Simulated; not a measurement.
Molecular dynamics, with input and output: CH5BO2 (part 1 of 3)

The run: molecular dynamics of CH5BO2. Method and program: RKS PBE/def2-SVP.

It belongs to a series of runs on one base structure; here: dynamics from the highest image of the converged band. Figures and captions count atoms from 1; the log counts them from 0 in places.

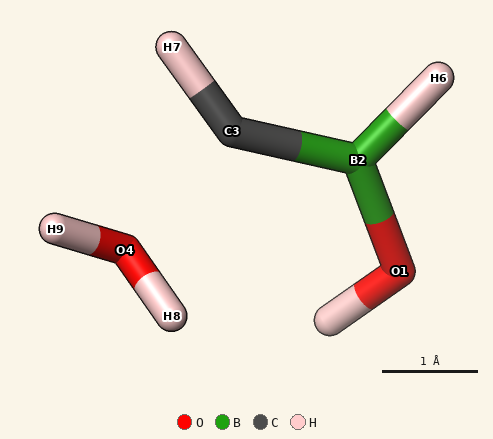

The starting structure (stick view, seen at a tilt; atoms are numbered from 1 in the order of the input). Bond lengths as drawn: B–C 1.47 Å, B–H 1.23 Å, B–O 1.40 Å, C–H 1.10 Å and H–O 0.97 to 0.98 Å.

Input:
```yaml
crystal:
  periodic: [false, false, false]
  atoms:
    - { symbol: O, position_ang: [-1.299173, 1.311279, -0.450185] }
    - { symbol: B, position_ang: [-0.024904, 1.186119, 0.124024] }
    - { symbol: C, position_ang: [0.783778, -0.028395, 0.333619] }
    - { symbol: O, position_ang: [-0.078032, -1.446081, -0.05939] }
    - { symbol: H, position_ang: [-1.815773, 0.490191, -0.375606] }
    - { symbol: H, position_ang: [0.556992, 2.234397, 0.382284] }
    - { symbol: H, position_ang: [1.459382, -0.377973, 1.126473] }
    - { symbol: H, position_ang: [-0.199094, -1.232753, -1.010132] }
    - { symbol: H, position_ang: [0.616824, -2.136783, -0.071086] }
basis:
  gaussian: { orbitals: def2-SVP }
hamiltonian:
  xc: pbe
md:
  timestep: 0.5
  n_steps: 200
  ensemble: nve
  temperature: 100.0
  initial_velocities: maxwell_boltzmann
  seed: 11930
```

Command:
```bash
dft run input.yaml --threads 1 --pin off --max-ram 2048MiB --backend cpu --events-out ev --progress --plain --runs-dir out
```

What the program printed:
```
Engine: dft, aarch64-unknown-linux-gnu
Functional definition: PBE
  parameter kappa = 0.804
  parameter beta = 0.06672455060314922
  exchange = pbe_x(kappa = kappa, mu = beta*pi^2/3)
  correlation = pbe_c(beta = beta)
888 factors; their error is unknown
mean field evaluation 1: about -5866.3305 eV, gradient 6.3e1 eV
mean field evaluation 2: about -5822.3402 eV, gradient 1.3e2 eV
mean field evaluation 4: about -5874.8249 eV, gradient 1.3e1 eV
mean field evaluation 8: about -5875.1630 eV, gradient 2.7e-1 eV
mean field evaluation 16: about -5875.1326 eV, gradient 1.6e-4 eV
mean field -5875.13256928 eV, -215.9071396131 hartree, gradient 2.6e-5 eV, S^2 0.000000; 0 other end points of the search recorded, 0 dependent functions left out
the calculation of the forces begins
reference -5875.13260043 eV, -215.9071407580 hartree; 16, 16 occupied and 65, 65 virtual orbitals, 888 factors
md step     0: t =     0.00 fs  T =   100.0 K  F+E_penalty+E_count = -5875.13256928 eV  E_kin = 0.090482 eV  conserved = -5875.04208728 eV  (28 SCF iters)
these checks for a lower state are left out or cut short: starts, cluster_reference, orbital_swaps, neighbouring_geometries, increment
888 factors; their error is unknown
mean field -5875.13082446 eV, -215.9070754923 hartree, gradient 2.2e-5 eV, S^2 0.000000; 0 other end points of the search recorded, 0 dependent functions left out
the calculation of the forces begins
reference -5875.13085567 eV, -215.9070766390 hartree; 16, 16 occupied and 65, 65 virtual orbitals, 888 factors
md step     1: t =     0.50 fs  T =    98.1 K  F+E_penalty+E_count = -5875.13082446 eV  E_kin = 0.088763 eV  conserved = -5875.04206187 eV  (31 SCF iters)
[... from here on the SCF iterations and repeated set-up lines of each step are left out, up to the last step ...]
md step     2: t =     1.00 fs  T =    92.8 K  F+E_penalty+E_count = -5875.12596457 eV  E_kin = 0.083968 eV  conserved = -5875.04199633 eV  (31 SCF iters)
md step     3: t =     1.50 fs  T =    85.2 K  F+E_penalty+E_count = -5875.11901933 eV  E_kin = 0.077108 eV  conserved = -5875.04191182 eV  (31 SCF iters)
md step     4: t =     2.00 fs  T =    76.8 K  F+E_penalty+E_count = -5875.11131900 eV  E_kin = 0.069486 eV  conserved = -5875.04183293 eV  (31 SCF iters)
md step     5: t =     2.50 fs  T =    68.9 K  F+E_penalty+E_count = -5875.10411182 eV  E_kin = 0.062333 eV  conserved = -5875.04177898 eV  (31 SCF iters)
md step     6: t =     3.00 fs  T =    62.4 K  F+E_penalty+E_count = -5875.09825449 eV  E_kin = 0.056495 eV  conserved = -5875.04175996 eV  (31 SCF iters)
md step     7: t =     3.50 fs  T =    57.8 K  F+E_penalty+E_count = -5875.09405255 eV  E_kin = 0.052278 eV  conserved = -5875.04177451 eV  (31 SCF iters)
md step     8: t =     4.00 fs  T =    54.7 K  F+E_penalty+E_count = -5875.09128051 eV  E_kin = 0.049469 eV  conserved = -5875.04181152 eV  (31 SCF iters)
md step     9: t =     4.50 fs  T =    52.5 K  F+E_penalty+E_count = -5875.08935802 eV  E_kin = 0.047504 eV  conserved = -5875.04185420 eV  (31 SCF iters)
md step    10: t =     5.00 fs  T =    50.5 K  F+E_penalty+E_count = -5875.08761514 eV  E_kin = 0.045729 eV  conserved = -5875.04188606 eV  (31 SCF iters)
md step    11: t =     5.50 fs  T =    48.2 K  F+E_penalty+E_count = -5875.08555229 eV  E_kin = 0.043656 eV  conserved = -5875.04189670 eV  (31 SCF iters)
md step    12: t =     6.00 fs  T =    45.4 K  F+E_penalty+E_count = -5875.08300349 eV  E_kin = 0.041118 eV  conserved = -5875.04188539 eV  (30 SCF iters)
md step    13: t =     6.50 fs  T =    42.3 K  F+E_penalty+E_count = -5875.08014890 eV  E_kin = 0.038289 eV  conserved = -5875.04186021 eV  (31 SCF iters)
md step    14: t =     7.00 fs  T =    39.3 K  F+E_penalty+E_count = -5875.07738803 eV  E_kin = 0.035554 eV  conserved = -5875.04183372 eV  (30 SCF iters)
md step    15: t =     7.50 fs  T =    36.8 K  F+E_penalty+E_count = -5875.07514466 eV  E_kin = 0.033328 eV  conserved = -5875.04181660 eV  (31 SCF iters)
md step    16: t =     8.00 fs  T =    35.2 K  F+E_penalty+E_count = -5875.07370020 eV  E_kin = 0.031887 eV  conserved = -5875.04181293 eV  (31 SCF iters)
md step    17: t =     8.50 fs  T =    34.6 K  F+E_penalty+E_count = -5875.07312612 eV  E_kin = 0.031306 eV  conserved = -5875.04181992 eV  (32 SCF iters)
md step    18: t =     9.00 fs  T =    34.8 K  F+E_penalty+E_count = -5875.07332449 eV  E_kin = 0.031493 eV  conserved = -5875.04183114 eV  (29 SCF iters)
md step    19: t =     9.50 fs  T =    35.7 K  F+E_penalty+E_count = -5875.07412831 eV  E_kin = 0.032288 eV  conserved = -5875.04184006 eV  (31 SCF iters)
md step    20: t =    10.00 fs  T =    37.1 K  F+E_penalty+E_count = -5875.07539576 eV  E_kin = 0.033551 eV  conserved = -5875.04184512 eV  (31 SCF iters)
md step    21: t =    10.50 fs  T =    38.9 K  F+E_penalty+E_count = -5875.07704106 eV  E_kin = 0.035192 eV  conserved = -5875.04184865 eV  (31 SCF iters)
md step    22: t =    11.00 fs  T =    41.1 K  F+E_penalty+E_count = -5875.07900026 eV  E_kin = 0.037145 eV  conserved = -5875.04185517 eV  (31 SCF iters)
md step    23: t =    11.50 fs  T =    43.4 K  F+E_penalty+E_count = -5875.08116270 eV  E_kin = 0.039294 eV  conserved = -5875.04186825 eV  (32 SCF iters)
md step    24: t =    12.00 fs  T =    45.8 K  F+E_penalty+E_count = -5875.08331763 eV  E_kin = 0.041430 eV  conserved = -5875.04188771 eV  (32 SCF iters)
md step    25: t =    12.50 fs  T =    47.8 K  F+E_penalty+E_count = -5875.08515540 eV  E_kin = 0.043246 eV  conserved = -5875.04190937 eV  (32 SCF iters)
md step    26: t =    13.00 fs  T =    49.1 K  F+E_penalty+E_count = -5875.08633158 eV  E_kin = 0.044405 eV  conserved = -5875.04192640 eV  (31 SCF iters)
md step    27: t =    13.50 fs  T =    49.3 K  F+E_penalty+E_count = -5875.08657214 eV  E_kin = 0.044640 eV  conserved = -5875.04193245 eV  (32 SCF iters)
md step    28: t =    14.00 fs  T =    48.5 K  F+E_penalty+E_count = -5875.08577408 eV  E_kin = 0.043850 eV  conserved = -5875.04192443 eV  (32 SCF iters)
md step    29: t =    14.50 fs  T =    46.6 K  F+E_penalty+E_count = -5875.08405351 eV  E_kin = 0.042149 eV  conserved = -5875.04190428 eV  (32 SCF iters)
md step    30: t =    15.00 fs  T =    44.0 K  F+E_penalty+E_count = -5875.08171356 eV  E_kin = 0.039835 eV  conserved = -5875.04187901 eV  (31 SCF iters)
md step    31: t =    15.50 fs  T =    41.2 K  F+E_penalty+E_count = -5875.07914154 eV  E_kin = 0.037285 eV  conserved = -5875.04185629 eV  (30 SCF iters)
md step    32: t =    16.00 fs  T =    38.5 K  F+E_penalty+E_count = -5875.07669127 eV  E_kin = 0.034851 eV  conserved = -5875.04184063 eV  (32 SCF iters)
md step    33: t =    16.50 fs  T =    36.2 K  F+E_penalty+E_count = -5875.07461303 eV  E_kin = 0.032782 eV  conserved = -5875.04183120 eV  (32 SCF iters)
md step    34: t =    17.00 fs  T =    34.5 K  F+E_penalty+E_count = -5875.07306315 eV  E_kin = 0.031239 eV  conserved = -5875.04182379 eV  (31 SCF iters)
md step    35: t =    17.50 fs  T =    33.5 K  F+E_penalty+E_count = -5875.07216456 eV  E_kin = 0.030349 eV  conserved = -5875.04181535 eV  (32 SCF iters)
md step    36: t =    18.00 fs  T =    33.4 K  F+E_penalty+E_count = -5875.07205052 eV  E_kin = 0.030243 eV  conserved = -5875.04180775 eV  (31 SCF iters)
md step    37: t =    18.50 fs  T =    34.3 K  F+E_penalty+E_count = -5875.07283671 eV  E_kin = 0.031029 eV  conserved = -5875.04180729 eV  (29 SCF iters)
md step    38: t =    19.00 fs  T =    36.1 K  F+E_penalty+E_count = -5875.07452714 eV  E_kin = 0.032707 eV  conserved = -5875.04182058 eV  (32 SCF iters)
md step    39: t =    19.50 fs  T =    38.8 K  F+E_penalty+E_count = -5875.07691611 eV  E_kin = 0.035067 eV  conserved = -5875.04184940 eV  (32 SCF iters)
md step    40: t =    20.00 fs  T =    41.6 K  F+E_penalty+E_count = -5875.07956206 eV  E_kin = 0.037674 eV  conserved = -5875.04188836 eV  (32 SCF iters)
md step    41: t =    20.50 fs  T =    44.1 K  F+E_penalty+E_count = -5875.08187022 eV  E_kin = 0.039944 eV  conserved = -5875.04192608 eV  (31 SCF iters)
md step    42: t =    21.00 fs  T =    45.7 K  F+E_penalty+E_count = -5875.08326436 eV  E_kin = 0.041314 eV  conserved = -5875.04194995 eV  (31 SCF iters)
md step    43: t =    21.50 fs  T =    45.8 K  F+E_penalty+E_count = -5875.08338352 eV  E_kin = 0.041433 eV  conserved = -5875.04195012 eV  (31 SCF iters)
md step    44: t =    22.00 fs  T =    44.6 K  F+E_penalty+E_count = -5875.08223504 eV  E_kin = 0.040312 eV  conserved = -5875.04192330 eV  (31 SCF iters)
md step    45: t =    22.50 fs  T =    42.4 K  F+E_penalty+E_count = -5875.08024832 eV  E_kin = 0.038374 eV  conserved = -5875.04187390 eV  (31 SCF iters)
md step    46: t =    23.00 fs  T =    40.2 K  F+E_penalty+E_count = -5875.07820320 eV  E_kin = 0.036389 eV  conserved = -5875.04181441 eV  (31 SCF iters)
md step    47: t =    23.50 fs  T =    39.0 K  F+E_penalty+E_count = -5875.07703429 eV  E_kin = 0.035272 eV  conserved = -5875.04176259 eV  (31 SCF iters)
md step    48: t =    24.00 fs  T =    39.6 K  F+E_penalty+E_count = -5875.07755197 eV  E_kin = 0.035815 eV  conserved = -5875.04173656 eV  (30 SCF iters)
md step    49: t =    24.50 fs  T =    42.5 K  F+E_penalty+E_count = -5875.08015980 eV  E_kin = 0.038412 eV  conserved = -5875.04174808 eV  (31 SCF iters)
md step    50: t =    25.00 fs  T =    47.4 K  F+E_penalty+E_count = -5875.08467259 eV  E_kin = 0.042876 eV  conserved = -5875.04179683 eV  (31 SCF iters)
md step    51: t =    25.50 fs  T =    53.6 K  F+E_penalty+E_count = -5875.09032319 eV  E_kin = 0.048454 eV  conserved = -5875.04186890 eV  (30 SCF iters)
md step    52: t =    26.00 fs  T =    59.7 K  F+E_penalty+E_count = -5875.09597957 eV  E_kin = 0.054038 eV  conserved = -5875.04194118 eV  (30 SCF iters)
md step    53: t =    26.50 fs  T =    64.7 K  F+E_penalty+E_count = -5875.10050521 eV  E_kin = 0.058515 eV  conserved = -5875.04198983 eV  (31 SCF iters)
md step    54: t =    27.00 fs  T =    67.6 K  F+E_penalty+E_count = -5875.10313016 eV  E_kin = 0.061131 eV  conserved = -5875.04199942 eV  (31 SCF iters)
md step    55: t =    27.50 fs  T =    68.2 K  F+E_penalty+E_count = -5875.10369236 eV  E_kin = 0.061724 eV  conserved = -5875.04196856 eV  (31 SCF iters)
md step    56: t =    28.00 fs  T =    67.1 K  F+E_penalty+E_count = -5875.10266048 eV  E_kin = 0.060750 eV  conserved = -5875.04191021 eV  (29 SCF iters)
md step    57: t =    28.50 fs  T =    65.3 K  F+E_penalty+E_count = -5875.10093315 eV  E_kin = 0.059086 eV  conserved = -5875.04184680 eV  (31 SCF iters)
md step    58: t =    29.00 fs  T =    63.8 K  F+E_penalty+E_count = -5875.09949275 eV  E_kin = 0.057692 eV  conserved = -5875.04180120 eV  (31 SCF iters)
md step    59: t =    29.50 fs  T =    63.3 K  F+E_penalty+E_count = -5875.09904759 eV  E_kin = 0.057259 eV  conserved = -5875.04178857 eV  (31 SCF iters)
md step    60: t =    30.00 fs  T =    64.1 K  F+E_penalty+E_count = -5875.09979605 eV  E_kin = 0.057986 eV  conserved = -5875.04181047 eV  (31 SCF iters)
md step    61: t =    30.50 fs  T =    65.8 K  F+E_penalty+E_count = -5875.10139768 eV  E_kin = 0.059542 eV  conserved = -5875.04185572 eV  (31 SCF iters)
md step    62: t =    31.00 fs  T =    67.7 K  F+E_penalty+E_count = -5875.10314598 eV  E_kin = 0.061241 eV  conserved = -5875.04190543 eV  (30 SCF iters)
md step    63: t =    31.50 fs  T =    68.9 K  F+E_penalty+E_count = -5875.10425930 eV  E_kin = 0.062318 eV  conserved = -5875.04194155 eV  (31 SCF iters)
md step    64: t =    32.00 fs  T =    68.8 K  F+E_penalty+E_count = -5875.10416201 eV  E_kin = 0.062208 eV  conserved = -5875.04195389 eV  (31 SCF iters)
md step    65: t =    32.50 fs  T =    67.1 K  F+E_penalty+E_count = -5875.10264639 eV  E_kin = 0.060703 eV  conserved = -5875.04194309 eV  (30 SCF iters)
md step    66: t =    33.00 fs  T =    64.0 K  F+E_penalty+E_count = -5875.09986818 eV  E_kin = 0.057950 eV  conserved = -5875.04191855 eV  (31 SCF iters)
md step    67: t =    33.50 fs  T =    60.0 K  F+E_penalty+E_count = -5875.09620724 eV  E_kin = 0.054315 eV  conserved = -5875.04189201 eV  (30 SCF iters)
md step    68: t =    34.00 fs  T =    55.5 K  F+E_penalty+E_count = -5875.09208546 eV  E_kin = 0.050214 eV  conserved = -5875.04187179 eV  (30 SCF iters)
md step    69: t =    34.50 fs  T =    50.8 K  F+E_penalty+E_count = -5875.08783677 eV  E_kin = 0.045977 eV  conserved = -5875.04185932 eV  (31 SCF iters)
md step    70: t =    35.00 fs  T =    46.2 K  F+E_penalty+E_count = -5875.08368128 eV  E_kin = 0.041831 eV  conserved = -5875.04185025 eV  (30 SCF iters)
md step    71: t =    35.50 fs  T =    41.9 K  F+E_penalty+E_count = -5875.07978605 eV  E_kin = 0.037947 eV  conserved = -5875.04183896 eV  (30 SCF iters)
md step    72: t =    36.00 fs  T =    38.2 K  F+E_penalty+E_count = -5875.07634870 eV  E_kin = 0.034526 eV  conserved = -5875.04182263 eV  (30 SCF iters)
md step    73: t =    36.50 fs  T =    35.2 K  F+E_penalty+E_count = -5875.07364076 eV  E_kin = 0.031838 eV  conserved = -5875.04180289 eV  (30 SCF iters)
md step    74: t =    37.00 fs  T =    33.4 K  F+E_penalty+E_count = -5875.07198472 eV  E_kin = 0.030200 eV  conserved = -5875.04178459 eV  (30 SCF iters)
md step    75: t =    37.50 fs  T =    33.1 K  F+E_penalty+E_count = -5875.07167935 eV  E_kin = 0.029906 eV  conserved = -5875.04177348 eV  (29 SCF iters)
md step    76: t =    38.00 fs  T =    34.4 K  F+E_penalty+E_count = -5875.07290850 eV  E_kin = 0.031134 eV  conserved = -5875.04177419 eV  (32 SCF iters)
md step    77: t =    38.50 fs  T =    37.4 K  F+E_penalty+E_count = -5875.07566476 eV  E_kin = 0.033876 eV  conserved = -5875.04178912 eV  (32 SCF iters)
md step    78: t =    39.00 fs  T =    41.9 K  F+E_penalty+E_count = -5875.07970696 eV  E_kin = 0.037888 eV  conserved = -5875.04181853 eV  (31 SCF iters)
md step    79: t =    39.50 fs  T =    47.2 K  F+E_penalty+E_count = -5875.08456010 eV  E_kin = 0.042701 eV  conserved = -5875.04185894 eV  (31 SCF iters)
md step    80: t =    40.00 fs  T =    52.7 K  F+E_penalty+E_count = -5875.08957229 eV  E_kin = 0.047669 eV  conserved = -5875.04190321 eV  (30 SCF iters)
md step    81: t =    40.50 fs  T =    57.6 K  F+E_penalty+E_count = -5875.09403129 eV  E_kin = 0.052090 eV  conserved = -5875.04194139 eV  (30 SCF iters)
md step    82: t =    41.00 fs  T =    61.2 K  F+E_penalty+E_count = -5875.09732285 eV  E_kin = 0.055359 eV  conserved = -5875.04196410 eV  (30 SCF iters)
md step    83: t =    41.50 fs  T =    63.1 K  F+E_penalty+E_count = -5875.09907953 eV  E_kin = 0.057113 eV  conserved = -5875.04196603 eV  (32 SCF iters)
md step    84: t =    42.00 fs  T =    63.3 K  F+E_penalty+E_count = -5875.09926082 eV  E_kin = 0.057312 eV  conserved = -5875.04194922 eV  (32 SCF iters)
md step    85: t =    42.50 fs  T =    62.1 K  F+E_penalty+E_count = -5875.09812715 eV  E_kin = 0.056207 eV  conserved = -5875.04192043 eV  (32 SCF iters)
md step    86: t =    43.00 fs  T =    59.9 K  F+E_penalty+E_count = -5875.09613171 eV  E_kin = 0.054243 eV  conserved = -5875.04188860 eV  (30 SCF iters)
md step    87: t =    43.50 fs  T =    57.4 K  F+E_penalty+E_count = -5875.09378232 eV  E_kin = 0.051922 eV  conserved = -5875.04186068 eV  (30 SCF iters)
md step    88: t =    44.00 fs  T =    54.9 K  F+E_penalty+E_count = -5875.09153007 eV  E_kin = 0.049689 eV  conserved = -5875.04184067 eV  (30 SCF iters)
md step    89: t =    44.50 fs  T =    52.9 K  F+E_penalty+E_count = -5875.08970255 eV  E_kin = 0.047872 eV  conserved = -5875.04183033 eV  (31 SCF iters)
md step    90: t =    45.00 fs  T =    51.5 K  F+E_penalty+E_count = -5875.08847036 eV  E_kin = 0.046639 eV  conserved = -5875.04183103 eV  (30 SCF iters)
md step    91: t =    45.50 fs  T =    50.8 K  F+E_penalty+E_count = -5875.08782584 eV  E_kin = 0.045982 eV  conserved = -5875.04184357 eV  (32 SCF iters)
md step    92: t =    46.00 fs  T =    50.5 K  F+E_penalty+E_count = -5875.08757297 eV  E_kin = 0.045706 eV  conserved = -5875.04186717 eV  (32 SCF iters)
md step    93: t =    46.50 fs  T =    50.2 K  F+E_penalty+E_count = -5875.08734509 eV  E_kin = 0.045447 eV  conserved = -5875.04189761 eV  (32 SCF iters)
md step    94: t =    47.00 fs  T =    49.5 K  F+E_penalty+E_count = -5875.08667410 eV  E_kin = 0.044747 eV  conserved = -5875.04192665 eV  (29 SCF iters)
md step    95: t =    47.50 fs  T =    47.7 K  F+E_penalty+E_count = -5875.08512026 eV  E_kin = 0.043177 eV  conserved = -5875.04194351 eV  (32 SCF iters)
md step    96: t =    48.00 fs  T =    44.8 K  F+E_penalty+E_count = -5875.08244188 eV  E_kin = 0.040504 eV  conserved = -5875.04193782 eV  (31 SCF iters)
md step    97: t =    48.50 fs  T =    40.7 K  F+E_penalty+E_count = -5875.07875371 eV  E_kin = 0.036849 eV  conserved = -5875.04190438 eV  (31 SCF iters)
md step    98: t =    49.00 fs  T =    36.2 K  F+E_penalty+E_count = -5875.07460234 eV  E_kin = 0.032755 eV  conserved = -5875.04184730 eV  (31 SCF iters)
md step    99: t =    49.50 fs  T =    32.2 K  F+E_penalty+E_count = -5875.07089635 eV  E_kin = 0.029115 eV  conserved = -5875.04178116 eV  (31 SCF iters)
md step   100: t =    50.00 fs  T =    29.8 K  F+E_penalty+E_count = -5875.06867542 eV  E_kin = 0.026948 eV  conserved = -5875.04172759 eV  (31 SCF iters)
md step   101: t =    50.50 fs  T =    29.9 K  F+E_penalty+E_count = -5875.06877401 eV  E_kin = 0.027067 eV  conserved = -5875.04170743 eV  (31 SCF iters)
md step   102: t =    51.00 fs  T =    32.9 K  F+E_penalty+E_count = -5875.07150010 eV  E_kin = 0.029769 eV  conserved = -5875.04173155 eV  (31 SCF iters)
md step   103: t =    51.50 fs  T =    38.3 K  F+E_penalty+E_count = -5875.07646759 eV  E_kin = 0.034672 eV  conserved = -5875.04179530 eV  (31 SCF iters)
md step   104: t =    52.00 fs  T =    45.1 K  F+E_penalty+E_count = -5875.08266922 eV  E_kin = 0.040790 eV  conserved = -5875.04187936 eV  (31 SCF iters)
md step   105: t =    52.50 fs  T =    51.7 K  F+E_penalty+E_count = -5875.08877598 eV  E_kin = 0.046819 eV  conserved = -5875.04195722 eV  (31 SCF iters)
md step   106: t =    53.00 fs  T =    57.0 K  F+E_penalty+E_count = -5875.09354894 eV  E_kin = 0.051543 eV  conserved = -5875.04200559 eV  (31 SCF iters)
```

The PBE/def2-SVP dynamics run behind this (9 atoms in its input) took 5.4 min of wall time on one thread of Arm Neoverse V2, with a peak memory of 0.13 GiB. The host was shared with other jobs. The program was a development build.
